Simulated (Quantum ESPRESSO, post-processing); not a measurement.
# 1T-ZnCl2, 1 layer, stepped through the share of short-range exact exchange, part 2 of 2

What law, if any, do the results for 1T-ZnCl2, 1 layer follow against the share of short-range exact exchange?

Quantum ESPRESSO 7.5; plane-wave DFT, PBE, SG15 norm-conserving pseudopotentials.

So far. Step 2 (Relaxing cell and ions of the reference):  The last row is no step: it is a fresh SCF in the final cell with a new plane-wave basis, -23 meV from the row before.

### 3. SCF with pw.x, 0

The self-consistent run of this member.

Level of this step: plane-wave DFT, PBE, SG15 norm-conserving pseudopotentials (Quantum ESPRESSO 7.5).

The input, m0.scf.in:

```
&control
  prefix = 'm0.scf'
  outdir = './out'
  pseudo_dir = './pseudo'
  calculation = 'scf'
  tprnfor = .true.
/
&system
  ibrav = 0
  nat = 3
  ntyp = 2
  ecutwfc = 60
  ecutrho = 240
  occupations = 'fixed'
  nbnd = 20
/
&electrons
  conv_thr = 1e-08
  mixing_beta = 0.6
  electron_maxstep = 120
/
ATOMIC_SPECIES
  Cl  35.4500  Cl_ONCV_PBE-1.2.upf
  Zn  65.3800  Zn_ONCV_PBE-1.2.upf
CELL_PARAMETERS angstrom
  3.58956081900000 0.00000000000000 0.00000000000000
  -1.79478040900000 3.10865085800000 0.00000000000000
  0.00000000000000 0.00000000000000 17.61184287800000
ATOMIC_POSITIONS crystal
  Cl  0.666666666700 0.333333333300 0.421953954900
  Zn  0.000000000000 0.000000000000 0.500000000000
  Cl  0.333333333300 0.666666666700 0.578046045100
K_POINTS automatic
  9 9 1 0 0 0
```

Started as:

```
$ OMP_NUM_THREADS=1 mpirun -n 4 pw.x -nk 4 -in m0.scf.in > m0.scf.out
```

The log of the run:

```text
[banner, memory and clock lines left out]
Program PWSCF v.7.5 starts
[citation notice left out]

[...]
Message from routine setup:
[...]
bravais-lattice index     =            0
     lattice parameter (alat)  =       6.7833  a.u.
     unit-cell volume          =    1326.2172 (a.u.)^3
     number of atoms/cell      =            3
     number of atomic types    =            2
     number of electrons       =        34.00
     number of Kohn-Sham states=           20
     kinetic-energy cutoff     =      60.0000  Ry
     charge density cutoff     =     240.0000  Ry
     scf convergence threshold =      1.0E-08
     mixing beta               =       0.6000
     number of iterations used =            8  plain     mixing
     Exchange-correlation= PBE
                           (   1   4   3   4   0   0   0)

[...]
PseudoPot. # 1 for Cl read from file:
     ./pseudo/Cl_ONCV_PBE-1.2.upf
     Pseudo is Norm-conserving, Zval =  7.0
     Generated using ONCVPSP code by D. R. Hamann
     Using radial grid of  602 points,  4 beta functions with:
                l(1) =   0
                l(2) =   0
                l(3) =   1
                l(4) =   1

     PseudoPot. # 2 for Zn read from file:
     ./pseudo/Zn_ONCV_PBE-1.2.upf
     Pseudo is Norm-conserving, Zval = 20.0
     Generated using ONCVPSP code by D. R. Hamann
     Using radial grid of  602 points,  6 beta functions with:
                l(1) =   0
                l(2) =   0
                l(3) =   1
                l(4) =   1
                l(5) =   2
                l(6) =   2

     atomic species   valence    mass     pseudopotential
     Cl                7.00    35.45000     Cl( 1.00)
     Zn               20.00    65.38000     Zn( 1.00)

     12 Sym. Ops., with inversion, found

[...]
number of k points=    12
[...]
Dense  grid:    83277 G-vectors     FFT dimensions: (  36,  36, 180)

     Initial potential from superposition of free atoms

     starting charge      33.9679, renormalised to      34.0000

     negative rho (up, down):  2.031E-04 0.000E+00
     Starting wfcs are random

     per-process dynamical memory:    63.9 Mb

     Self-consistent Calculation

     iteration #  1     ecut=    60.00 Ry     beta= 0.60
     Davidson diagonalization with overlap
     ethr =  1.00E-02,  avg # of iterations = 13.7

     Threshold (ethr) on eigenvalues was too large:
     Diagonalizing with lowered threshold

     Davidson diagonalization with overlap
     ethr =  4.45E-04,  avg # of iterations =  2.2

     negative rho (up, down):  3.949E-05 0.000E+00

     total energy              =    -460.89226389 Ry
     estimated scf accuracy    <       0.14015815 Ry

     iteration #  2     ecut=    60.00 Ry     beta= 0.60
[...]
negative rho (up, down):  2.081E-05 0.000E+00

[...]
total energy              =    -460.93438235 Ry
     estimated scf accuracy    <       0.05987790 Ry

     iteration #  3     ecut=    60.00 Ry     beta= 0.60
[...]
negative rho (up, down):  3.664E-06 0.000E+00

[...]
total energy              =    -460.94601797 Ry
     estimated scf accuracy    <       0.00139422 Ry

     iteration #  4     ecut=    60.00 Ry     beta= 0.60
[...]
negative rho (up, down):  4.942E-07 0.000E+00

[...]
total energy              =    -460.94639299 Ry
     estimated scf accuracy    <       0.00020303 Ry

     iteration #  5     ecut=    60.00 Ry     beta= 0.60
[...]
total energy              =    -460.94641578 Ry
     estimated scf accuracy    <       0.00001669 Ry

     iteration #  6     ecut=    60.00 Ry     beta= 0.60
[...]
total energy              =    -460.94641921 Ry
     estimated scf accuracy    <       0.00000137 Ry

     iteration #  7     ecut=    60.00 Ry     beta= 0.60
[...]
total energy              =    -460.94641953 Ry
     estimated scf accuracy    <       0.00000006 Ry

     iteration #  8     ecut=    60.00 Ry     beta= 0.60
[...]
End of self-consistent calculation

          k = 0.0000 0.0000 0.0000 ( 10469 PWs)   bands (ev):

  -127.7196 -81.8823 -81.8823 -81.8772 -18.0576 -17.2676  -9.0427  -9.0427
    -8.9913  -8.6483  -8.6483  -7.0474  -4.7370  -4.4184  -4.4184  -4.0263
    -4.0263   0.4833   2.5943   3.5950

          k = 0.0000 0.1283 0.0000 ( 10451 PWs)   bands (ev):

  -127.7196 -81.8823 -81.8823 -81.8772 -17.9816 -17.2383  -9.0384  -9.0230
    -8.9462  -8.6633  -8.6534  -7.0777  -4.8967  -4.6599  -4.5828  -4.3308
    -4.0162   0.8515   3.0587   3.6804

[...]
highest occupied, lowest unoccupied level (ev):    -4.0162    0.4833

!    total energy              =    -460.94641955 Ry
     estimated scf accuracy    <          7.5E-09 Ry

     The total energy is the sum of the following terms:
     one-electron contribution =   -1634.50780940 Ry
     hartree contribution      =     812.95205034 Ry
     xc contribution           =     -48.13523523 Ry
     ewald contribution        =     408.74457473 Ry

     convergence has been achieved in   8 iterations

     Forces acting on atoms (cartesian axes, Ry/au):

     atom    1 type  1   force =    -0.00000000    0.00000000    0.00010936
     atom    2 type  2   force =     0.00000000   -0.00000000    0.00000000
     atom    3 type  1   force =     0.00000000    0.00000000   -0.00010936

     Total force =     0.000155     Total SCF correction =     0.000221
     SCF correction compared to forces is large: reduce conv_thr to get better values

[...]
```

Wall time 14 s (4 MPI ranks of Arm Neoverse V1, shared host); peak memory 0.44 GiB; 55 s of CPU time.

Read from the output:

```
free energy                          : -6271.4955 eV
valence top, on the run's zero       : -4.016 eV
conduction bottom, on the run's zero : 0.4833 eV
gap by band count                    : 4.500 eV
```

### 4. Electrostatic potential, 0

plot_num = 11 writes the bare and Hartree potential, from which vacuum levels or, in a crystal, the mean potential are read.

The input, m0.pot.in:

```
&inputpp
  prefix = 'm0.scf'
  outdir = './out'
  filplot = 'm0.pot.dat'
  plot_num = 11
/
```

Started as:

```
$ OMP_NUM_THREADS=1 mpirun -n 4 pp.x -in m0.pot.in > m0.pot.out
```

The log of the run:

```text
[banner, memory and clock lines left out]
Program POST-PROC v.7.5 starts

          URL

     ./out/m0.scf.save/

     IMPORTANT: XC functional enforced from input :
     Exchange-correlation= PBE
                           (   1   4   3   4   0   0   0)
     Any further DFT definition will be discarded
     Please, verify this is what you really want

     Calling punch_plot, plot_num =  11
     Writing data to file  m0.pot.dat
     Message from routine chdens:
     namelist plot not found or invalid, exiting
```

Wall time 0.75 s (4 MPI ranks); peak memory 0.09 GiB.

This step gave:

* potential in the middle of the vacuum, over the valence top: 7.888 eV

Electrostatic potential energy of an electron; zero at the highest filled level of the SCF mesh. Potential energy, planar mean against z:

```
z (Å)  potential energy, planar mean (eV)
    0                                7.89
    2                                7.89
    4                                7.89
    6                                7.56
    8                               -1.80
   10                               -10.9
   12                                7.80
   14                                7.89
   16                                7.89
```

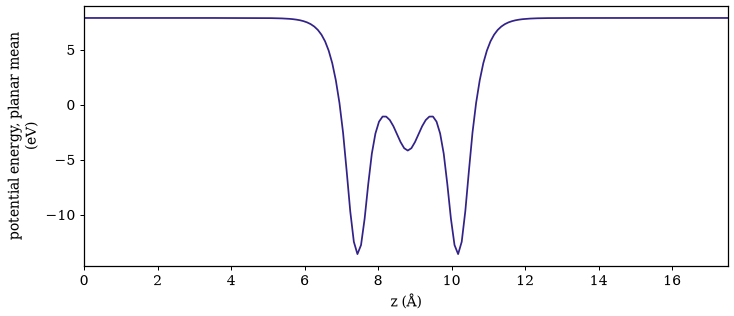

Potential energy, planar mean against z.

### 5. SCF with pw.x, 0.1

Level of this step: plane-wave DFT, screened hybrid with 0.1 exact exchange, SG15 norm-conserving pseudopotentials (Quantum ESPRESSO 7.5). input_dft overrides the functional of the files.

m1.scf.in, as its differences from the input of step 3:

```diff
@@ -1,3 +1,3 @@
 &control
-  prefix = 'm0.scf'
+  prefix = 'm1.scf'
   outdir = './out'
@@ -15,2 +15,8 @@
   nbnd = 20
+  input_dft = 'hse'
+  exx_fraction = 0.1
+  nqx1 = 3
+  nqx2 = 3
+  nqx3 = 1
+  ecutfock = 60
 /
```

Started as:

```
$ OMP_NUM_THREADS=1 mpirun -n 4 pw.x -nk 4 -in m1.scf.in > m1.scf.out
```

The log of the run:

```text
[banner, memory and clock lines left out]
Program PWSCF v.7.5 starts
[...]
Message from routine setup:
[...]
number of electrons       =        34.00
     number of Kohn-Sham states=           20
     kinetic-energy cutoff     =      60.0000  Ry
     charge density cutoff     =     240.0000  Ry
[...]
number of k points=    12
[...]
Dense  grid:    83277 G-vectors     FFT dimensions: (  36,  36, 180)
[...]
negative rho (up, down):  2.031E-04 0.000E+00
     Starting wfcs are random
[...]
negative rho (up, down):  3.949E-05 0.000E+00
[...]
estimated scf accuracy    <       0.14015815 Ry
[...]
negative rho (up, down):  2.081E-05 0.000E+00
[...]
estimated scf accuracy    <       0.05987790 Ry
[...]
negative rho (up, down):  3.664E-06 0.000E+00
[...]
estimated scf accuracy    <       0.00139422 Ry
[...]
negative rho (up, down):  4.942E-07 0.000E+00
[...]
estimated scf accuracy    <       0.00020303 Ry
[...]
estimated scf accuracy    <       0.00001669 Ry
[...]
estimated scf accuracy    <       0.00000137 Ry
[...]
estimated scf accuracy    <       0.00000006 Ry
[...]
highest occupied, lowest unoccupied level (ev):    -4.0162    0.4833
!    total energy              =    -460.94641955 Ry
     estimated scf accuracy    <          7.5E-09 Ry
     convergence has been achieved in   8 iterations
[...]
estimated scf accuracy    <       0.00022566 Ry
[...]
estimated scf accuracy    <       0.00002205 Ry
[...]
estimated scf accuracy    <       0.00000385 Ry
[...]
estimated scf accuracy    <       0.00000031 Ry
[...]
highest occupied, lowest unoccupied level (ev):    -4.3956    0.6516
!    total energy              =    -460.96486995 Ry
     estimated scf accuracy    <          6.9E-09 Ry
     convergence has been achieved in   5 iterations
[...]
estimated scf accuracy    <       0.00000103 Ry
[...]
estimated scf accuracy    <       0.00000009 Ry
[...]
estimated scf accuracy    <       0.00000002 Ry
[...]
highest occupied, lowest unoccupied level (ev):    -4.3975    0.6583
!    total energy              =    -460.96491591 Ry
     estimated scf accuracy    <          1.1E-09 Ry
     convergence has been achieved in   4 iterations
[...]
highest occupied, lowest unoccupied level (ev):    -4.3976    0.6588
!    total energy              =    -460.96491606 Ry
     estimated scf accuracy    <          6.0E-09 Ry
     convergence has been achieved in   1 iterations
[...]
!!   total energy              =    -460.96491606 Ry
[...]
Total force =     0.004106     Total SCF correction =     0.000131
[...]
```

Elapsed: 63 s, on 4 MPI ranks; peak memory 3.6 GiB.

Numbers from this step:

- free energy: -6271.7472 eV
- valence top, on the run's zero: -4.398 eV
- conduction bottom, on the run's zero: 0.6588 eV
- gap by band count: 5.056 eV

### 6. Ground state, 0.3

Level of this step: plane-wave DFT, screened hybrid with 0.3 exact exchange, SG15 norm-conserving pseudopotentials (Quantum ESPRESSO 7.5). input_dft overrides the functional of the files.

m5.scf.in, as its differences from the input of step 5:

```diff
@@ -1,3 +1,3 @@
 &control
-  prefix = 'm1.scf'
+  prefix = 'm5.scf'
   outdir = './out'
@@ -16,3 +16,3 @@
   input_dft = 'hse'
-  exx_fraction = 0.1
+  exx_fraction = 0.3
   nqx1 = 3
```

Started as:

```
$ OMP_NUM_THREADS=1 mpirun -n 4 pw.x -nk 4 -in m5.scf.in > m5.scf.out
```

The log of the run:

```text
[banner, memory and clock lines left out]
Program PWSCF v.7.5 starts
[...]
Message from routine setup:
[...]
number of electrons       =        34.00
     number of Kohn-Sham states=           20
     kinetic-energy cutoff     =      60.0000  Ry
     charge density cutoff     =     240.0000  Ry
[...]
number of k points=    12
[...]
Dense  grid:    83277 G-vectors     FFT dimensions: (  36,  36, 180)
[...]
negative rho (up, down):  2.031E-04 0.000E+00
     Starting wfcs are random
[...]
negative rho (up, down):  3.949E-05 0.000E+00
[...]
estimated scf accuracy    <       0.14015815 Ry
[...]
negative rho (up, down):  2.081E-05 0.000E+00
[...]
estimated scf accuracy    <       0.05987790 Ry
[...]
negative rho (up, down):  3.664E-06 0.000E+00
[...]
estimated scf accuracy    <       0.00139422 Ry
[...]
negative rho (up, down):  4.942E-07 0.000E+00
[...]
estimated scf accuracy    <       0.00020303 Ry
[...]
estimated scf accuracy    <       0.00001669 Ry
[...]
estimated scf accuracy    <       0.00000137 Ry
[...]
estimated scf accuracy    <       0.00000006 Ry
[...]
highest occupied, lowest unoccupied level (ev):    -4.0162    0.4833
!    total energy              =    -460.94641955 Ry
     estimated scf accuracy    <          7.5E-09 Ry
     convergence has been achieved in   8 iterations
[...]
estimated scf accuracy    <       0.00147551 Ry
[...]
estimated scf accuracy    <       0.00012790 Ry
[...]
estimated scf accuracy    <       0.00001964 Ry
[...]
estimated scf accuracy    <       0.00000112 Ry
[...]
estimated scf accuracy    <       0.00000002 Ry
[...]
highest occupied, lowest unoccupied level (ev):    -5.1473    0.9755
!    total energy              =    -461.00612054 Ry
     estimated scf accuracy    <          2.3E-09 Ry
     convergence has been achieved in   6 iterations
[...]
estimated scf accuracy    <       0.00004703 Ry
[...]
estimated scf accuracy    <       0.00000253 Ry
[...]
estimated scf accuracy    <       0.00000037 Ry
[...]
estimated scf accuracy    <       0.00000004 Ry
[...]
highest occupied, lowest unoccupied level (ev):    -5.1647    1.0239
!    total energy              =    -461.00713921 Ry
     estimated scf accuracy    <          6.3E-10 Ry
     convergence has been achieved in   5 iterations
[...]
estimated scf accuracy    <       0.00000140 Ry
[...]
estimated scf accuracy    <       0.00000007 Ry
[...]
estimated scf accuracy    <       0.00000001 Ry
[...]
highest occupied, lowest unoccupied level (ev):    -5.1673    1.0304
!    total energy              =    -461.00716205 Ry
     estimated scf accuracy    <          9.9E-10 Ry
     convergence has been achieved in   4 iterations
[...]
estimated scf accuracy    <       0.00000005 Ry
[...]
highest occupied, lowest unoccupied level (ev):    -5.1677    1.0314
!    total energy              =    -461.00716263 Ry
     estimated scf accuracy    <          3.3E-09 Ry
     convergence has been achieved in   2 iterations
[...]
highest occupied, lowest unoccupied level (ev):    -5.1678    1.0318
!    total energy              =    -461.00716264 Ry
     estimated scf accuracy    <          7.8E-09 Ry
     convergence has been achieved in   1 iterations
[...]
!!   total energy              =    -461.00716264 Ry
[...]
Total force =     0.011446     Total SCF correction =     0.000254
[...]
```

Elapsed: 93 s, on 4 MPI ranks; peak memory 3.6 GiB; 6.2 min of CPU time.

Numbers from this step:

```
free energy                          : -6272.3220 eV
valence top, on the run's zero       : -5.168 eV
conduction bottom, on the run's zero : 1.032 eV
gap by band count                    : 6.200 eV
```

### 7. SCF with pw.x, 0.4

Level of this step: plane-wave DFT, screened hybrid with 0.4 exact exchange, SG15 norm-conserving pseudopotentials (Quantum ESPRESSO 7.5). input_dft overrides the functional of the files.

m6.scf.in, as its differences from the input of step 6:

```diff
@@ -1,3 +1,3 @@
 &control
-  prefix = 'm5.scf'
+  prefix = 'm6.scf'
   outdir = './out'
@@ -16,3 +16,3 @@
   input_dft = 'hse'
-  exx_fraction = 0.3
+  exx_fraction = 0.4
   nqx1 = 3
```

Started as:

```
$ OMP_NUM_THREADS=1 mpirun -n 4 pw.x -nk 4 -in m6.scf.in > m6.scf.out
```

The log of the run:

```text
[banner, memory and clock lines left out]
Program PWSCF v.7.5 starts
[...]
Message from routine setup:
[...]
number of electrons       =        34.00
     number of Kohn-Sham states=           20
     kinetic-energy cutoff     =      60.0000  Ry
     charge density cutoff     =     240.0000  Ry
[...]
number of k points=    12
[...]
Dense  grid:    83277 G-vectors     FFT dimensions: (  36,  36, 180)
[...]
negative rho (up, down):  2.031E-04 0.000E+00
     Starting wfcs are random
[...]
negative rho (up, down):  3.949E-05 0.000E+00
[...]
estimated scf accuracy    <       0.14015815 Ry
[...]
negative rho (up, down):  2.081E-05 0.000E+00
[...]
estimated scf accuracy    <       0.05987790 Ry
[...]
negative rho (up, down):  3.664E-06 0.000E+00
[...]
estimated scf accuracy    <       0.00139422 Ry
[...]
negative rho (up, down):  4.942E-07 0.000E+00
[...]
estimated scf accuracy    <       0.00020303 Ry
[...]
estimated scf accuracy    <       0.00001669 Ry
[...]
estimated scf accuracy    <       0.00000137 Ry
[...]
estimated scf accuracy    <       0.00000006 Ry
[...]
highest occupied, lowest unoccupied level (ev):    -4.0162    0.4833
!    total energy              =    -460.94641955 Ry
     estimated scf accuracy    <          7.5E-09 Ry
     convergence has been achieved in   8 iterations
[...]
estimated scf accuracy    <       0.00227195 Ry
[...]
estimated scf accuracy    <       0.00018600 Ry
[...]
estimated scf accuracy    <       0.00002665 Ry
[...]
estimated scf accuracy    <       0.00000129 Ry
[...]
estimated scf accuracy    <       0.00000002 Ry
[...]
highest occupied, lowest unoccupied level (ev):    -5.5216    1.1311
!    total energy              =    -461.02844721 Ry
     estimated scf accuracy    <          2.6E-09 Ry
     convergence has been achieved in   6 iterations
[...]
estimated scf accuracy    <       0.00011248 Ry
[...]
estimated scf accuracy    <       0.00000574 Ry
[...]
estimated scf accuracy    <       0.00000079 Ry
[...]
estimated scf accuracy    <       0.00000007 Ry
[...]
highest occupied, lowest unoccupied level (ev):    -5.5510    1.2101
!    total energy              =    -461.03064544 Ry
     estimated scf accuracy    <          1.1E-09 Ry
     convergence has been achieved in   5 iterations
[...]
estimated scf accuracy    <       0.00000526 Ry
[...]
estimated scf accuracy    <       0.00000023 Ry
[...]
estimated scf accuracy    <       0.00000003 Ry
[...]
highest occupied, lowest unoccupied level (ev):    -5.5564    1.2233
!    total energy              =    -461.03072168 Ry
     estimated scf accuracy    <          3.0E-09 Ry
     convergence has been achieved in   4 iterations
[...]
estimated scf accuracy    <       0.00000025 Ry
[...]
estimated scf accuracy    <       0.00000001 Ry
[...]
highest occupied, lowest unoccupied level (ev):    -5.5574    1.2260
!    total energy              =    -461.03072467 Ry
     estimated scf accuracy    <          1.9E-09 Ry
     convergence has been achieved in   3 iterations
[...]
estimated scf accuracy    <       0.00000001 Ry
[...]
highest occupied, lowest unoccupied level (ev):    -5.5577    1.2264
!    total energy              =    -461.03072480 Ry
     estimated scf accuracy    <          3.2E-10 Ry
     convergence has been achieved in   2 iterations
[...]
!!   total energy              =    -461.03072480 Ry
[...]
Total force =     0.014741     Total SCF correction =     0.000018
[...]
```

Wall time 95 s (4 MPI ranks); peak memory 3.6 GiB.

Numbers from this step:

```
free energy                          : -6272.6426 eV
valence top, on the run's zero       : -5.558 eV
conduction bottom, on the run's zero : 1.226 eV
gap by band count                    : 6.784 eV
```

### 8. The series side by side

The series in one table:

```csv
"the share of short-range exact exchange (0.25 is HSE06, 0 is PBE)",gap on the mesh (eV),vacuum level over the valence top (eV)
0,4.5,7.888
0.1,5.056,8.27
0.15,5.338,8.462
0.2,5.623,8.655
0.25,5.91,8.848
0.3,6.2,9.042
0.4,6.784,9.433
```

### 9. The arithmetic

A line through all members has gap = 4.488 + 5.712 α eV and misses single members by up to 0.012 eV; a gap of 5.00 eV, 0.5 above the first member's, would need α = (5.00 − 4.488)/5.712 = 0.09.

### 10. Results

| Property | Result |
| --- | --- |
| gap at a share of 0.25 (HSE06) | 5.91 eV |
| gap on the mesh, at 0 and at 0.4 | 4.50, 6.78 eV |
| vacuum level over the valence top, at 0 and at 0.4 | 7.89, 9.43 eV |

The series holds 7 members; gap at a share of 0.25 (HSE06): 5.91 eV. From 0 to 0.4 the gap on the mesh rises from 4.50 to 6.78 eV. From 0 to 0.4 the vacuum level over the valence top rises from 7.89 to 9.43 eV. The valence top sinks by 3.86 eV and the gap opens by 5.71 eV per unit share, so the valence top carries 68 % of the opening. Gaps are those of the mesh; no spin-orbit coupling; the q mesh was not tested; the geometry stays that of PBE.

[Logs are printed without paths, hosts, clocks, repeated set-up lines and the standing remarks that a program may print on its own settings, such as how far it seeks lower states.]

[Hosts, paths, dates, database ids (printed as entryN), source tags and the programs' standing remarks are cut or masked in the printed files.]

[Maps of the electrostatic potential energy from the unnamed code leave out the sawtooth potential of an applied field or a dipole correction, so their vacuum need not be flat; planar profiles and work functions include it.]
